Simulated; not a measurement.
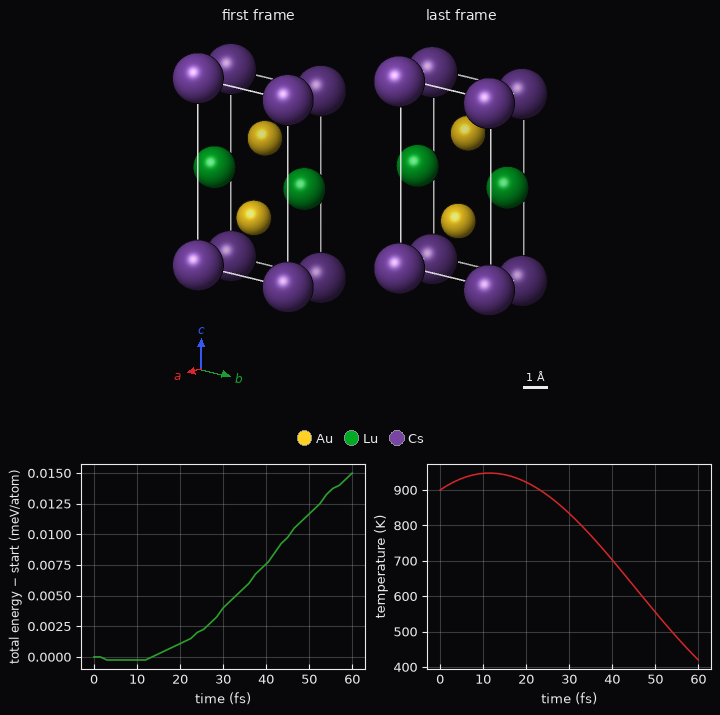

Molecular dynamics of a 4-atom cell of CsLuAu2, 60 fs long. A spheres-only model of the simulation cell, seen slightly off an axis.

These are results of an electronic-structure code, DFT, PAW plane waves, PBE, not measurements. Set-up: plane-wave cutoff 420 eV; k-point mesh 4 × 4 × 2; Fermi-Dirac smearing 0.1 eV; constant energy (NVE); velocities drawn for 900 K; time step 1.5 fs.

Input
```yaml
crystal:
  lattice:
    - [3.93929542, -2.9e-07, -9.0e-08]
    - [-1.96964746, 3.41153005, -5.6e-07]
    - [0.0, -2.27435194, 7.5089544]
  atoms:
    - { symbol: Au, position: [0.23179, 0.46358, 0.69537] }
    - { symbol: Au, position: [0.76821, 0.53642, 0.30463] }
    - { symbol: Lu, position: [0.5, 0.0, 0.5] }
    - { symbol: Cs, position: [0.0, 0.0, 0.0] }
kpoints:
  mp_grid: { grid: [4, 4, 2] }
magnetization:
  spin_polarized: false
scf:
  occupations: { method: fermi_dirac, width: 0.1 }
hamiltonian:
  pseudopotentials: { kind: paw }
  xc: pbe
basis:
  ecutwfc: 420
md:
  timestep: 1.5
  n_steps: 40
  ensemble: nve
  temperature: 900.0
  initial_velocities: maxwell_boltzmann
  seed: 833049
```

Command:
```bash
dft run input.yaml --threads 2 --pin off --max-ram 2560MiB --backend cpu --events-out ev --progress --plain --runs-dir out
```

### Is this trajectory numerically sound?

The total energy stays between −0.00025 and 0.015 meV per atom of its start. A straight-line fit has a slope that amounts to +0.017 meV per atom over 60 fs (under 0.1 % of the mean kinetic energy), and the ripple about it is under 0.1 % of the kinetic energy's fluctuation. With a drift under 2 % and a ripple under 7 %, the integration is accurate. Over the second half the temperature averages 628 K (spread ±129 K). The potential energy still changes at the end, so equilibrium isn't shown. The potential energy in the second half lies on average 26.3 meV per atom above the first frame.

Limits of the set-up: the k-point mesh may be coarse for a cell with partly filled bands.

The run took 3.2 min on 2 threads of Arm Neoverse N1, on a shared host, peak memory 0.56 GiB.
